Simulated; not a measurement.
# Thickness series of a Os/BeO/Rh junction, part 2 of 5

Aim: the conductance of Os/BeO/Rh junctions as the barrier thickens. The lower electrode is Os hcp(0001), the upper one Rh fcc(111); the barrier is BeO wurtzite(0001) (whole bilayers). In the first transport cell, after relaxation, the nearest pair of electrode and barrier is Os–O at 2.15 Å, along the normal, at the lower face and Rh–Be at 2.46 Å, along the normal, at the upper one. All share a net of side 2.75 Å, which strains the lower electrode by +0.0 %, the upper one by +1.5 % and the barrier by +1.5 %, against typed lattice constants near PBE's. The first steps treat the bulk electrodes alone.

PBE DFT, plane waves, PAW files (the session's first sound run).

So far. Step 2 (The strained electrode, 2 atoms, electrode Os hcp(0001)): Little changed from the start: no atom moved by 0.005 Å and no cell edge by 0.1 %.

### 3. The strained electrode, 3 atoms, electrode Rh fcc(111)

System of this step: Rh. Symmetry: R-3m, No. 166, trigonal system. Conventional cell: a = 2.750 Å, b = 2.750 Å, c = 6.562 Å, α = 90.00°, β = 90.00°, γ = 120.00°. Rh has 12 Rh at 2.70 to 2.75 Å nearest.

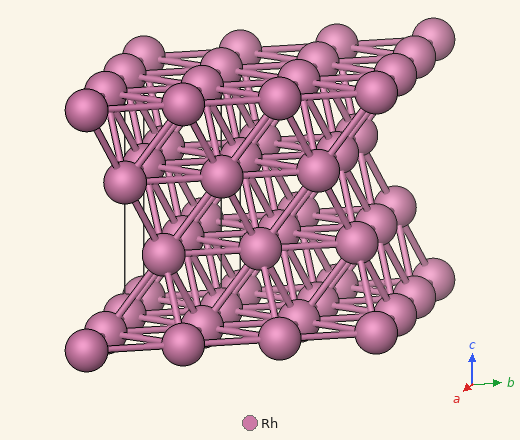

The cell of this step (rhodium pink). 3×3×1 cells are drawn. Some periodic images of atoms are drawn too.

The electrode is held to the junction's net and relaxed along the normal; its spacing is used for the ideal lead layers.

Contents of input.yaml:

```yaml
crystal:
  lattice:
    - [2.75, 0.0, 0.0]
    - [-1.375, 2.3815698604, 0.0]
    - [0.0, 0.0, 6.5621150532]
  atoms:
    - { symbol: Rh, position: [0.0, 0.0, 0.0] }
    - { symbol: Rh, position: [0.3333333333, 0.6666666667, 0.3333333333] }
    - { symbol: Rh, position: [0.6666666667, 0.3333333333, 0.6666666667] }
kpoints:
  mp_grid: { grid: [18, 18, 5] }
scf:
  occupations: { method: fermi_dirac, width: 0.1 }
  max_iter: 150
hamiltonian:
  xc: pbe
relax:
  f_tol: 0.01
  max_steps: 40
  cell: { fix: [a, b, angles] }
```

Run with:

```sh
dft run input.yaml --threads 4 --pin off --max-ram 12288MiB --backend cpu --events-out ev --progress --plain --runs-dir out
```

Numbers of over 12 decimals in the logs are rounded to 6 here.

Log:

```text
[...]
Crystal: 3 atoms, lattice volume = 42.977 Å³
Basis set: ecut = 420 eV, 843 PW (Γ), exchange–correlation on 40×40×90 points (8 copies of the dense FFT grid, shifted against one another)
Bands: 31, of which v1, the nominal top of the filled ones, is band 26 counted from 1 (25 counted from 0)
Symmetry: 36 space group operations
[...]
k-points: 165 of 1620
[...]
SCF iter   1: F=—  HF=-19208.698188 eV  |F-HF|=—  |Δ(HF+E_count)|=         —  Δρ=3.16e-3  dr2=1.09e-3  ethr=1.77e-3  ⟨swp⟩=5.0  Hψ=17190  notcnv=0
[...]
SCF iter   6: F=-19208.700884 eV  HF=-19208.700884 eV  |F-HF|=1.31e-10  |Δ(HF+E_count)|=   3.37e-8  Δρ=4.72e-6  dr2=3.47e-9  ethr=1.87e-10  ⟨swp⟩=2.1  Hψ=16969  notcnv=0
SCF 1 converged in 6 iterations: F = -19208.700884 eV  dr2 = 3.47e-9
[...]
relax step   1: F+E_penalty+E_count = -19208.70088450 eV  Δ(F+E_penalty+E_count) = +0.000e0 eV  max|allowed force component| = 8.097e-27 eV/Å  Δτ_max = 0.0000 Å  P = -4.170 GPa  Ω = 42.977 Å³  fix = [a, b, alpha, beta, gamma]  reactions: a -7.122, b -7.122 GPa  (6 SCF iters, dr2 threshold 1.00e-7 eV, accepted)
Crystal: 3 atoms, lattice volume = 43.239 Å³
Basis set: ecut = 420 eV, 845 PW (Γ), exchange–correlation on 40×40×90 points (8 copies of the dense FFT grid, shifted against one another)
[...]
SCF iter   6: F=-19208.701112 eV  HF=-19208.701112 eV  |F-HF|=1.75e-10  |Δ(HF+E_count)|=   1.13e-9  Δρ=1.83e-6  dr2=5.97e-10  ethr=1.46e-11  ⟨swp⟩=1.2  Hψ=14572  notcnv=0
SCF 2 converged in 6 iterations: F = -19208.701112 eV  dr2 = 5.97e-10
relax step   2: F+E_penalty+E_count = -19208.70111242 eV  Δ(F+E_penalty+E_count) = -2.279e-4 eV  max|allowed force component| = 1.625e-27 eV/Å  Δτ_max = 0.0000 Å  P = -5.649 GPa  Ω = 43.239 Å³  energy of the carried Pulay correction = -1.732e-4 eV  fix = [a, b, alpha, beta, gamma]  reactions: a -7.865, b -7.865 GPa  (6 SCF iters, dr2 threshold 3.00e-7 eV, accepted)
Crystal: 3 atoms, lattice volume = 43.131 Å³
[...]
SCF iter   6: F=-19208.701601 eV  HF=-19208.701601 eV  |F-HF|=4.37e-11  |Δ(HF+E_count)|=  2.91e-10  Δρ=9.54e-7  dr2=1.33e-10  ethr=3.01e-12  ⟨swp⟩=1.0  Hψ=15007  notcnv=0
SCF 3 converged in 6 iterations: F = -19208.701601 eV  dr2 = 1.33e-10
relax step   3: F+E_penalty+E_count = -19208.70160116 eV  Δ(F+E_penalty+E_count) = -4.887e-4 eV  max|allowed force component| = 1.130e-27 eV/Å  Δτ_max = 0.0000 Å  P = -5.049 GPa  Ω = 43.131 Å³  energy of the carried Pulay correction = -1.019e-4 eV  fix = [a, b, alpha, beta, gamma]  reactions: a -7.564, b -7.564 GPa  (6 SCF iters, dr2 threshold 3.00e-7 eV, accepted)
[...]
SCF iter   8: F=-19208.701708 eV  HF=-19208.701708 eV  |F-HF|=7.28e-12  |Δ(HF+E_count)|=  1.09e-11  Δρ=1.49e-9  dr2=5.37e-16  ethr=1.00e-12  ⟨swp⟩=2.0  Hψ=14396  notcnv=0
SCF 4 converged in 8 iterations: F = -19208.701708 eV  dr2 = 5.37e-16
relax step   4: F+E_penalty+E_count = -19208.70170780 eV  Δ(F+E_penalty+E_count) = -1.066e-4 eV  max|allowed force component| = 7.152e-29 eV/Å  Δτ_max = 0.0000 Å  P = -5.050 GPa  Ω = 43.131 Å³  fix = [a, b, alpha, beta, gamma]  reactions: a -7.565, b -7.565 GPa  stress off target by 1.92e-2 GPa on what of the cell is left free  SCF on the basis re-selected at this cell (its energy is not comparable with the rows above)  (8 SCF iters)
[...]
SCF converged after 8 iterations
Free energy (F): -19208.701708 eV
[...]
Internal energy: -19208.554236 eV  (E = F + TS)
E sigma→0 (E₀):  -19208.627972 eV
Entropy (-TS):   -0.147472 eV (-49.157 meV/atom)
Fermi energy:    21.127469 eV
[...]
--- Stress (GPa, compression-positive) ---
       -7.565087       0.000000      -0.000000
        0.000000      -7.565087       0.000000
       -0.000000       0.000000      -0.019173
  P = ⅓ Tr σ = -5.0498 GPa (-50.498 kbar)
--- Relaxed structure (3 steps of the walk, 3 accepted, 1 SCFs on fresh bases) ---
[...]
cell:  # Å, volume = 43.1313 Å³
    - [2.750000, 0, 0]
    - [-1.375000, 2.381570, 0]
    - [0, 0, 6.585612]
  atoms:
    - { symbol: Rh, position: [0, 0, 0] }
    - { symbol: Rh, position: [0.333333, 0.666667, 0.333333] }
    - { symbol: Rh, position: [0.666667, 0.333333, 0.666667] }
```

Elapsed: 6.9 s, on 4 threads of Arm Neoverse V2, shared host; peak memory 0.41 GiB.

The steps of the relaxation:

```
step  energy less that of the first step (eV)  largest force component (eV/Å)  pressure (GPa)  volume (Å³)
   1                                   0.0000                          0.0000           -4.17        42.98
   2                                  -0.0002                          0.0000           -5.65        43.24
   3                                  -0.0007                          0.0000           -5.05        43.13
  4*                                  -0.0008                          0.0000           -5.05        43.13
```

Relaxation steps marked * repeat the geometry before them on a plane-wave basis chosen anew for their cell, so energy and pressure can jump there.

The run keeps the 36 symmetry operations that it works with, so distortions that break them were not tested.

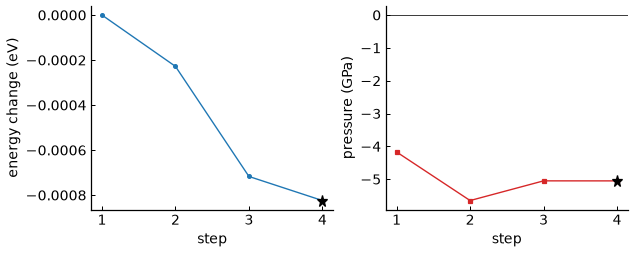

Energy and pressure along the relaxation. Stars mark steps on a basis chosen anew.

```
conventional cell, symmetrised  before  after  change
                         a (Å)   2.750  2.750  -0.0 %
                         b (Å)   2.750  2.750  -0.0 %
                         c (Å)   6.562  6.586  +0.4 %
              volume (Å³/atom)   14.33  14.38  +0.4 %
```

Final coordinates:

```cif
data_structure
_symmetry_space_group_name_H-M 'P 1'
_symmetry_Int_Tables_number 1
_cell_length_a 2.7500
_cell_length_b 2.7500
_cell_length_c 6.5856
_cell_angle_alpha 90.000
_cell_angle_beta 90.000
_cell_angle_gamma 120.000
_cell_volume 43.13
loop_
_atom_site_label
_atom_site_type_symbol
_atom_site_fract_x
_atom_site_fract_y
_atom_site_fract_z
_atom_site_occupancy
Rh1 Rh 0.00000 0.00000 0.00000 1
Rh2 Rh 0.33333 0.66667 0.33333 1
Rh3 Rh 0.66667 0.33333 0.66667 1
```

Numbers from this step:

| Property | Result |
| --- | --- |
| free energy | -19208.7017 eV |
| Fermi energy | 21.13 eV |
| pressure | -5.050 GPa |

The cell grew by 0.4 % in volume.

### 4. Relaxation

System of this step: Os/BeO/Rh. The cell holds 16 atoms: 4 Os, 4 O, 4 Be and 4 Rh. Its edges and angles: a = 2.750 Å, b = 2.750 Å, c = 40.735 Å, α = 90.0°, β = 90.0°, γ = 120.0°. Vacuum lies along c.

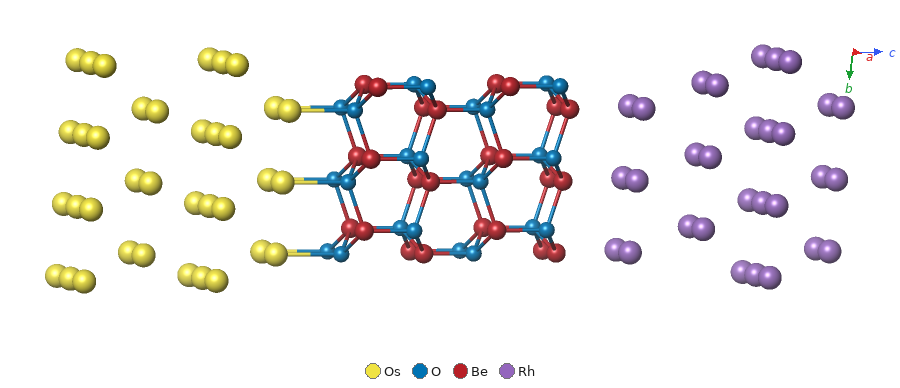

The cell of this step (osmium yellow, oxygen blue, beryllium red, rhodium purple). 2×3×1 cells are drawn. Some periodic images of atoms are drawn too.

The starting distances are typed guesses, too rough for a quantity that is exponential in distance. A short slab in vacuum serves: only the barrier and the layers next to it are taken over, and later cells can add or drop layers in the barrier's middle. The dipole correction removes the field that unlike faces would set up across the vacuum.

Contents of input.yaml:

```yaml
crystal:
  lattice:
    - [2.75, 0.0, 0.0]
    - [-1.375, 2.3815698604, 0.0]
    - [0.0, 0.0, 40.734531437]
  atoms:
    - { symbol: Os, position: [0.0, 0.0, 0.1963935687] }
    - { symbol: Os, position: [0.33333333, 0.66666667, 0.2497880702] }
    - { symbol: Os, position: [0.0, 0.0, 0.3031825717] }
    - { symbol: Os, position: [0.33333333, 0.66666667, 0.3565770732] }
    - { symbol: O, position: [0.33333333, 0.66666667, 0.4093578448] }
    - { symbol: Be, position: [0.66666667, 0.33333333, 0.4225065972] }
    - { symbol: O, position: [0.66666667, 0.33333333, 0.4628080576] }
    - { symbol: Be, position: [0.33333333, 0.66666667, 0.47595681] }
    - { symbol: O, position: [0.33333333, 0.66666667, 0.5162582704] }
    - { symbol: Be, position: [0.66666667, 0.33333333, 0.5294070227] }
    - { symbol: O, position: [0.66666667, 0.33333333, 0.5697084832] }
    - { symbol: Be, position: [0.33333333, 0.66666667, 0.5828572355] }
    - { symbol: Rh, position: [0.33333333, 0.66666667, 0.642511782] }
    - { symbol: Rh, position: [0.66666667, 0.33333333, 0.6962099984] }
    - { symbol: Rh, position: [0.0, 0.0, 0.7499082148] }
    - { symbol: Rh, position: [0.33333333, 0.66666667, 0.8036064313] }
kpoints:
  mp_grid: { grid: [12, 12, 1] }
scf:
  occupations: { method: fermi_dirac, width: 0.1 }
  max_iter: 150
hamiltonian:
  xc: pbe
efield:
  axis: 3
  dipole_correction: true
relax:
  f_tol: 0.04
  max_steps: 60
output:
  forces: true
```

Log:

```text
[...]
Crystal: 16 atoms, lattice volume = 266.783 Å³
Basis set: ecut = 420 eV, 5195 PW (Γ), exchange–correlation on 40×40×576 points (8 copies of the dense FFT grid, shifted against one another)
Bands: 99, of which v1, the nominal top of the filled ones, is band 82 counted from 1 (81 counted from 0)
Symmetry: 6 space group operations
[...]
k-points: 19 of 144 (time reversal used)
[...]
SCF iter   1: F=—  HF=-73799.667199 eV  |F-HF|=—  |Δ(HF+E_count)|=         —  Δρ=4.74e-2  dr2=5.77e2  ethr=1.77e-3  p=-0.021 e·Å  D=-1.46e-2 V/Å  ΔV_dip=0.59 eV  dr2_dipole=7.10e2  V_vac-E_F(+/−)=5.46/4.87 eV  ⟨swp⟩=7.9  Hψ=8535  notcnv=0  defer=24
efield: sawtooth ramp at fractional position 0.9500 (placed from the atoms, in the widest stretch of the axis that holds none; the zero of the levels goes with the place), width 0.1000; the density the first Hamiltonian is built on has a dipole p = -0.021 e·Å; the dipole correction subtracts the counter field D = -1.46e-2 V/Å, which shifts the + side's vacuum level by +0.59 eV against the − side's; the planar-averaged density in the ramp window peaks in size at 2.4e-4 e/Å³
[...]
SCF iter   2: F=—  HF=-73798.467081 eV  |F-HF|=—  |Δ(HF+E_count)|=    1.20e0  Δρ=1.93e-2  dr2=3.88e1  ethr=1.77e-3  p=0.007 e·Å  D=4.74e-3 V/Å  ΔV_dip=-0.19 eV  dr2_dipole=4.76e1  V_vac-E_F(+/−)=5.01/5.21 eV  ⟨swp⟩=2.4  Hψ=2820  notcnv=0  defer=37
[...]
SCF iter   7: F=-73798.309364 eV  HF=-73798.309386 eV  |F-HF|=2.19e-5  |Δ(HF+E_count)|=   2.52e-6  Δρ=4.38e-5  dr2=1.73e-5  ethr=2.44e-8  p=0.005 e·Å  D=3.72e-3 V/Å  ΔV_dip=-0.15 eV  dr2_dipole=7.44e-6  V_vac-E_F(+/−)=5.16/5.31 eV  ⟨swp⟩=3.6  Hψ=7357  notcnv=0
SCF 1 converged in 7 iterations: F = -73798.309364 eV  dr2 = 1.73e-5
[...]
relax step   1: F+E_penalty+E_count = -73798.30936433 eV  Δ(F+E_penalty+E_count) = +0.000e0 eV  max|allowed force component| = 9.497e-1 eV/Å  Δτ_max = 0.0000 Å  (7 SCF iters, dr2 threshold 4.00e-5 eV, accepted)
[...]
SCF iter   1: F=—  HF=-73798.408905 eV  |F-HF|=—  |Δ(HF+E_count)|=         —  Δρ=1.16e-2  dr2=2.65e0  ethr=1.59e-3  p=0.005 e·Å  D=3.72e-3 V/Å  ΔV_dip=-0.15 eV  dr2_dipole=2.16e-2  V_vac-E_F(+/−)=5.14/5.29 eV  ⟨swp⟩=1.1  Hψ=6843  notcnv=0  defer=26
efield: sawtooth ramp at fractional position 0.9500 (handed on by an earlier solve), width 0.1000; the density the first Hamiltonian is built on has a dipole p = 0.005 e·Å; the dipole correction subtracts the counter field D = 3.72e-3 V/Å, which shifts the + side's vacuum level by -0.15 eV against the − side's; the planar-averaged density in the ramp window peaks in size at 1.2e-5 e/Å³
[...]
SCF iter   2: F=—  HF=-73798.401172 eV  |F-HF|=—  |Δ(HF+E_count)|=   7.73e-3  Δρ=6.42e-3  dr2=3.07e-1  ethr=1.59e-3  p=-0.003 e·Å  D=-1.84e-3 V/Å  ΔV_dip=0.07 eV  dr2_dipole=4.20e-3  V_vac-E_F(+/−)=5.15/5.08 eV  ⟨swp⟩=2.5  Hψ=3415  notcnv=0  defer=26
[...]
SCF iter   7: F=-73798.330289 eV  HF=-73798.330295 eV  |F-HF|=6.37e-6  |Δ(HF+E_count)|=   5.63e-6  Δρ=4.35e-5  dr2=7.30e-6  ethr=3.44e-8  p=0.003 e·Å  D=1.86e-3 V/Å  ΔV_dip=-0.08 eV  dr2_dipole=6.91e-7  V_vac-E_F(+/−)=5.14/5.21 eV  ⟨swp⟩=5.0  Hψ=6573  notcnv=0
SCF 2 converged in 7 iterations: F = -73798.330289 eV  dr2 = 7.30e-6
relax step   2: F+E_penalty+E_count = -73798.33028906 eV  Δ(F+E_penalty+E_count) = -2.092e-2 eV  max|allowed force component| = 1.464e0 eV/Å  Δτ_max = 0.1995 Å  (7 SCF iters, dr2 threshold 5.64e-5 eV, accepted)
SCF iter   1: F=—  HF=-73798.417573 eV  |F-HF|=—  |Δ(HF+E_count)|=         —  Δρ=4.45e-3  dr2=2.26e-1  ethr=1.81e-3  p=0.003 e·Å  D=1.86e-3 V/Å  ΔV_dip=-0.08 eV  dr2_dipole=2.21e-2  V_vac-E_F(+/−)=5.14/5.21 eV  ⟨swp⟩=4.3  Hψ=3707  notcnv=0  defer=43
[...]
SCF iter   5: F=-73798.405597 eV  HF=-73798.405606 eV  |F-HF|=8.22e-6  |Δ(HF+E_count)|=   1.01e-5  Δρ=6.30e-5  dr2=1.57e-5  ethr=6.10e-8  p=0.004 e·Å  D=2.97e-3 V/Å  ΔV_dip=-0.12 eV  dr2_dipole=2.71e-6  V_vac-E_F(+/−)=5.14/5.26 eV  ⟨swp⟩=3.0  Hψ=7596  notcnv=0
SCF 3 converged in 5 iterations: F = -73798.405597 eV  dr2 = 1.57e-5
relax step   3: F+E_penalty+E_count = -73798.40559746 eV  Δ(F+E_penalty+E_count) = -7.531e-2 eV  max|allowed force component| = 2.367e-1 eV/Å  Δτ_max = 0.0598 Å  (5 SCF iters, dr2 threshold 1.00e-4 eV, accepted)
[...]
relax step   4: F+E_penalty+E_count = -73798.41203557 eV  Δ(F+E_penalty+E_count) = -6.438e-3 eV  max|allowed force component| = 8.366e-2 eV/Å  Δτ_max = 0.0134 Å  (6 SCF iters, dr2 threshold 3.50e-6 eV, accepted)
[...]
relax step   5: F+E_penalty+E_count = -73798.41244539 eV  Δ(F+E_penalty+E_count) = -4.098e-4 eV  max|allowed force component| = 6.638e-2 eV/Å  Δτ_max = 0.0126 Å  (8 SCF iters, accepted)
SCF iter   1: F=—  HF=-73798.412294 eV  |F-HF|=—  |Δ(HF+E_count)|=         —  Δρ=4.54e-4  dr2=3.63e-3  ethr=8.43e-5  p=0.004 e·Å  D=2.97e-3 V/Å  ΔV_dip=-0.12 eV  dr2_dipole=1.33e-4  V_vac-E_F(+/−)=5.14/5.26 eV  ⟨swp⟩=2.1  Hψ=3339  notcnv=0  defer=41
[...]
SCF iter   7: F=-73798.412673 eV  HF=-73798.412673 eV  |F-HF|=7.57e-9  |Δ(HF+E_count)|=   8.60e-8  Δρ=2.22e-6  dr2=3.89e-8  ethr=6.10e-11  p=0.004 e·Å  D=2.99e-3 V/Å  ΔV_dip=-0.12 eV  dr2_dipole=7.69e-11  V_vac-E_F(+/−)=5.14/5.26 eV  ⟨swp⟩=4.9  Hψ=6169  notcnv=0
SCF 6 converged in 7 iterations: F = -73798.412673 eV  dr2 = 3.89e-8
relax step   6: F+E_penalty+E_count = -73798.41267298 eV  Δ(F+E_penalty+E_count) = -2.276e-4 eV  max|allowed force component| = 1.328e-2 eV/Å  Δτ_max = 0.0079 Å  (7 SCF iters, accepted)
SCF converged after 7 iterations
Free energy (F): -73798.412673 eV
[...]
Internal energy: -73798.069728 eV  (E = F + TS)
E sigma→0 (E₀):  -73798.241201 eV
Entropy (-TS):   -0.342945 eV (-21.434 meV/atom)
Fermi energy:    10.041121 eV
Dipole field:    D = 0.002981 V/Å  (p = 0.004396 e·Å, saw-weighted, corrected)
Work function:   Φ+ = 5.1409 eV   Φ− = 5.2624 eV
Levels:          The Fermi level and band energies are counted from a zero that moves with the ramp; work functions are not
[...]
--- Forces (eV/Å), atoms counted from 1 ---
  atom   1  Os     0.00000000     0.00000000    -0.00107679
  atom   2  Os     0.00000000    -0.00000000     0.00150072
  atom   3  Os     0.00000000     0.00000000    -0.00405758
  atom   4  Os     0.00000000    -0.00000000    -0.00119750
  atom   5  O      0.00000000     0.00000000     0.00690007
  atom   6  Be    -0.00000000     0.00000000     0.01295641
  atom   7  O      0.00000000    -0.00000000    -0.00923540
  atom   8  Be     0.00000000    -0.00000000     0.00376385
  atom   9  O     -0.00000000     0.00000000    -0.00540513
  atom  10  Be     0.00000000     0.00000000    -0.00212513
  atom  11  O      0.00000000    -0.00000000     0.01283303
  atom  12  Be     0.00000000    -0.00000000    -0.01327126
  atom  13  Rh     0.00000000     0.00000000    -0.00262067
  atom  14  Rh    -0.00000000     0.00000000     0.00107786
  atom  15  Rh     0.00000000    -0.00000000     0.00065158
  atom  16  Rh     0.00000000     0.00000000    -0.00059374
  max |Σ_I F_I| component: 1.00e-4 eV/Å
--- Relaxed structure (6 steps of the walk, 6 accepted, 0 SCFs on fresh bases) ---
  F+E_penalty+E_count = -73798.41267298 eV   max|allowed force component| = 1.328e-2 eV/Å
  atoms:
    - { symbol: Os, position: [1.7306337302443956e-17, -4.8572257327350605e-17, 0.199417] }
    - { symbol: Os, position: [0.333333, 0.666667, 0.251435] }
    - { symbol: Os, position: [1.486052047757899e-17, -4.8572257327350605e-17, 0.304918] }
    - { symbol: Os, position: [0.333333, 0.666667, 0.356138] }
    - { symbol: O, position: [0.333333, 0.666667, 0.408956] }
    - { symbol: Be, position: [0.666667, 0.333333, 0.420760] }
    - { symbol: O, position: [0.666667, 0.333333, 0.462041] }
    - { symbol: Be, position: [0.333333, 0.666667, 0.474831] }
    - { symbol: O, position: [0.333333, 0.666667, 0.515856] }
    - { symbol: Be, position: [0.666667, 0.333333, 0.528622] }
    - { symbol: O, position: [0.666667, 0.333333, 0.569773] }
    - { symbol: Be, position: [0.333333, 0.666667, 0.582532] }
    - { symbol: Rh, position: [0.333333, 0.666667, 0.642831] }
    - { symbol: Rh, position: [0.666667, 0.333333, 0.696457] }
    - { symbol: Rh, position: [1.1490786410003764e-17, -4.8572257327350605e-17, 0.749869] }
    - { symbol: Rh, position: [0.333333, 0.666667, 0.802602] }
```

Run time: 50 s. Hardware: 4 threads; peak memory 1 GiB.

This run has no spin polarisation, although Os and Rh can carry a moment.

Step by step:

```
step  energy less that of the first step (eV)  largest force component (eV/Å)
   1                                   0.0000                          0.9497
   2                                  -0.0209                          1.4641
   3                                  -0.0962                          0.2367
   4                                  -0.1027                          0.0837
   5                                  -0.1031                          0.0664
   6                                  -0.1033                          0.0133
```

The run keeps the 6 symmetry operations that it works with, so distortions that break them were not tested.

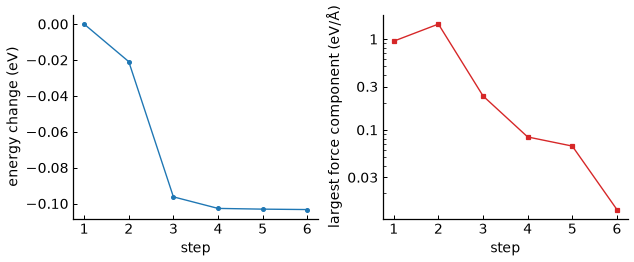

Energy and largest force along the relaxation.

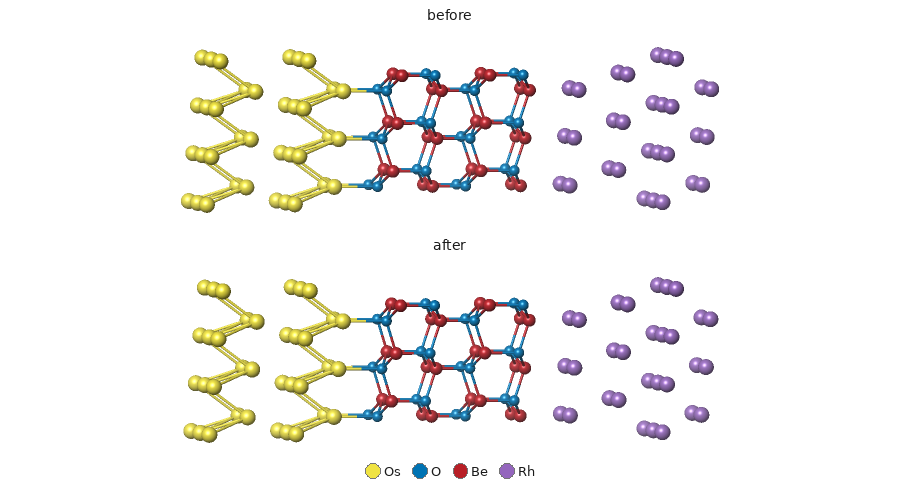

The structure before and after the relaxation, drawn at the same scale. Bonds to atoms that aren't drawn are left out.

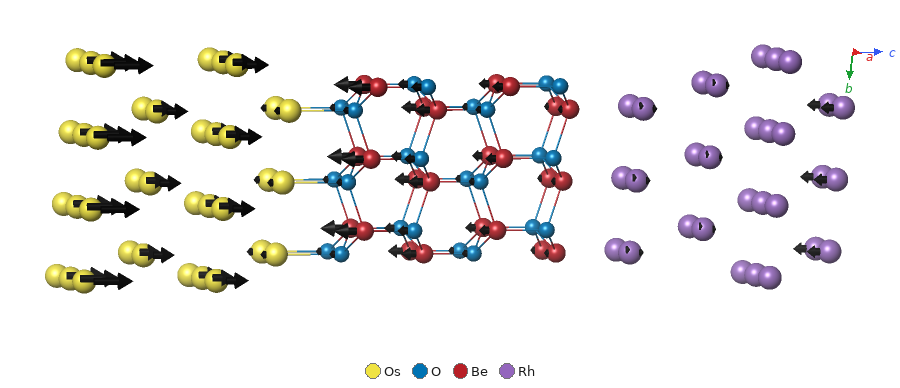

Displacements in the relaxation, exaggerated; the longest in the cell stands for 0.12 Å. 2×3×1 cells are drawn. Some periodic images of atoms are drawn too.

The atoms that moved most (Å):

```
atom     dx     dy      dz  length
 Os1  0.000  0.000   0.123   0.123
 Be6  0.000  0.000  -0.071   0.071
 Os3  0.000  0.000   0.071   0.071
 Os2  0.000  0.000   0.067   0.067
 Be8  0.000  0.000  -0.046   0.046
Rh16  0.000  0.000  -0.041   0.041
Be10  0.000  0.000  -0.032   0.032
  O7  0.000  0.000  -0.031   0.031
```

This step gave:

* free energy: -73798.4127 eV
* Fermi energy: 10.04 eV
* work function, upper face: 5.141 eV
* work function, lower face: 5.262 eV
* dipole moment: 0.004396 e·Å
* dipole field: 0.002981 V/Å

The largest force component on a free atom ends at 0.013 eV/Å. The work functions of the outer faces are 5.26 and 5.14 eV.

(Continued in part 3 of 5.)

[Logs are printed without paths, hosts, clocks, repeated set-up lines and the standing remarks that a program may print on its own settings, such as how far it seeks lower states.]

[Hosts, paths, dates, database ids (printed as entryN), source tags and the programs' standing remarks are cut or masked in the printed files.]
